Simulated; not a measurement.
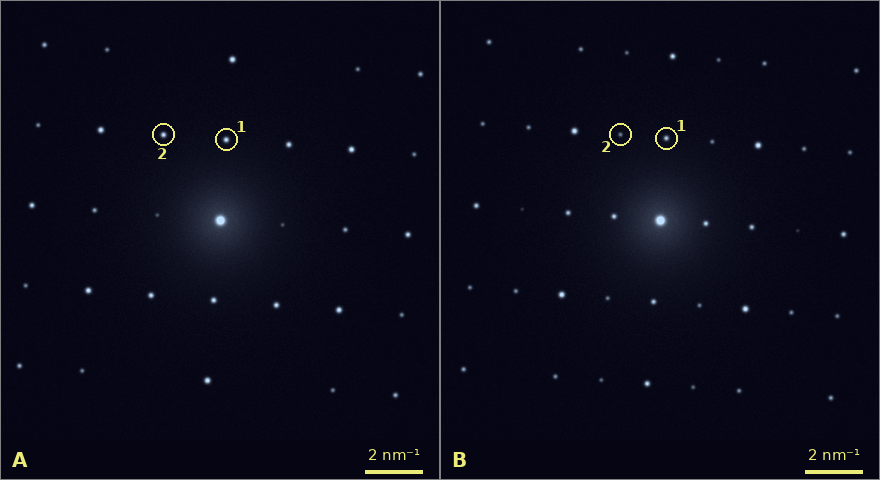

Kinematic electron diffraction patterns (120 kV, B = 0.5 Å², same scale) along [110] of the run's own cell, for the start and the end of one relaxation of BiP with DFT PBE, scalar-relativistic, plane waves, PAW. k mesh 8×8×6. The start is a generated model structure, and the relaxation ends in the nearest stationary point of its symmetry, not necessarily the ground state. Spot 1 is -1 1 0 and spot 2 is -1 1 1 in both.

Start structure:

```yaml
crystal:
  lattice:
    - [4.82699, 0.00000, 0.00000]
    - [0.00000, 4.82699, 0.00000]
    - [0.00000, 0.00000, 6.08241]
  atoms:
    - { symbol: Bi, position: [0.50000, 0.00000, 0.23680] }
    - { symbol: Bi, position: [0.00000, 0.50000, 0.76320] }
    - { symbol: P, position: [0.00000, 0.00000, 0.00000] }
    - { symbol: P, position: [0.50000, 0.50000, 0.00000] }
```

Question: Which pattern belongs to the start structure, and which to the relaxed one?

Answer: B is the start: its cell gives d(1) = 3.413 Å, d(2) = 2.977 Å and an angle of 29.3°. A is the relaxed structure, with d(1) = 3.480 Å (+1.9 %), d(2) = 2.743 Å (-7.9 %) and 38.0°.

Question: Name reflections whose intensity changes strongly on relaxation.

Answer: 2 -2 1 fades out of sight; 0 0 1 goes from 37 to 1.7 % of the strongest spot; 1 -1 1 goes from 7.4 to 59 % of the strongest spot; 2 -2 0 goes from 57 to 100 % of the strongest spot.

Question: What did the relaxation do to the structure and the energy?

Answer: The volume changed by -23.8 % to 26.98 Å³ an atom; with the mean shift removed, the atoms moved by up to 0.29 Å relative to the cell; the space group stayed P4/nmm (No. 129); the free energy fell by 53 meV an atom. Relaxed cell: a = 4.921 Å, b = 4.921 Å, c = 4.456 Å, α = 90.00°, β = 90.00°, γ = 90.00°.

Timing: the PBE cell relaxation behind this (4 atoms in its input) took 90 s of wall time on 2 threads of Arm Neoverse V2, with a peak memory of 0.51 GiB. Launch command: `dft run input.yaml --threads 2 --pin off --max-ram 2662MiB --backend cpu --events-out ev --progress --plain --runs-dir out`. The host was shared, and the program was a development build.
